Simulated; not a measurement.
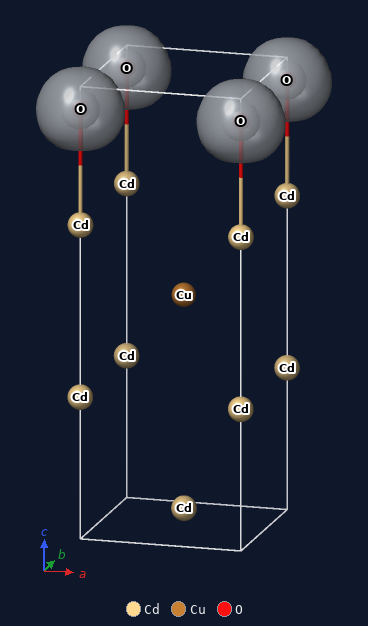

Figure 1: Cd$_{3}$CuO. Isosurface of the ELF at 0.7 (grey), seen slightly off an axis. Core shells and regions of very low density are left out. Sticks mark near contacts.

Space group Pm; a generated structure, not necessarily the stable one; computed without spin polarisation; Hubbard U of 4 eV on Cu d only.

These are results of an electronic-structure code, DFT PBE+U, scalar-relativistic, plane waves, PAW, not measurements.

```
CELL_PARAMETERS angstrom
3.13666 0.00000 0.00624
0.00000 3.13664 0.00000
-0.02607 0.00000 8.79004
ATOMIC_POSITIONS crystal
Cd 0.99944 0.00000 0.31338
Cd 0.00051 0.00000 0.69404
Cd 0.50137 0.50000 0.03543
Cu 0.50000 0.50000 0.50736
O 0.00146 0.00000 0.94979
```

What do the ELF domains correspond to?

Answer. The ELF exceeds this value in one region wrapped around O (its valence shell), counted in one cell of 5 atoms. Regions shared between cells count once.

Values along some short contacts:
Cd–O (2.25 Å): the ELF peaks at about 0.80 in the valence shell of O, 0.6 Å from its nucleus, and drops to about 0.10 between the two atoms (no shared electron pair shows on this line). Cd–Cu (2.76 Å): the ELF is about 0.20 at the midpoint: no localised pair shows between them.

Timing: the PBE+U single point behind this (5 atoms in its input) took 75 s of wall time on one thread of AMD EPYC 9R45 (Zen 5), with a peak memory of 1.3 GiB. Command: `dft run input.yaml --threads 1 --pin off --max-ram 2560MiB --backend cpu --events-out ev --progress --plain --runs-dir out`. The host was shared, and the program was a development build.
